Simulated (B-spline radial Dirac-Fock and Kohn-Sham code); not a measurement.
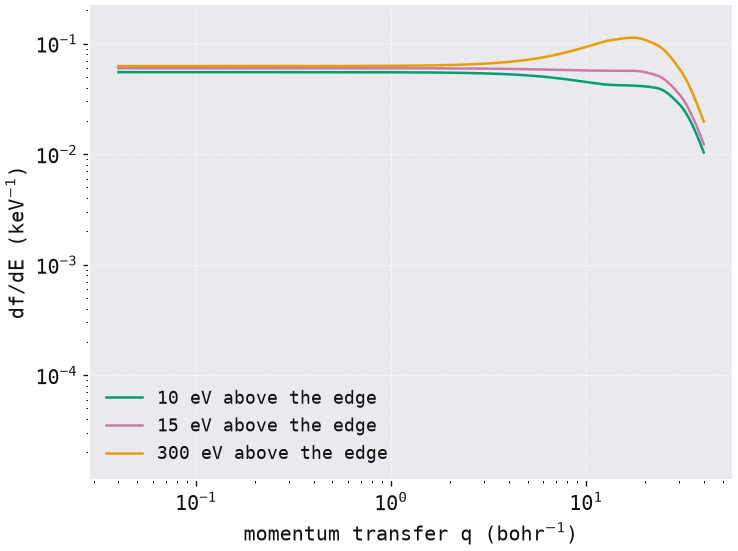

Figure. The generalised oscillator strength of one subshell against momentum transfer, at the energies in the key. Species: neutral Rg, M2 (3p1/2) edge at 9718.0 eV (a computed orbital energy). Method: first Born approximation, a Dirac–Hartree–Slater potential with a Latter tail, continuum alone (no white lines) (computed with a B-spline radial atomic code).

At 300 eV above the edge the optical limit (small q) is 0.0625 keV⁻¹; the strength rises to 0.113 keV⁻¹ at q ≈ 17 bohr⁻¹ and has dropped to half near q ≈ 31 bohr⁻¹. At 10 eV above the edge the optical limit is 0.0551 keV⁻¹.
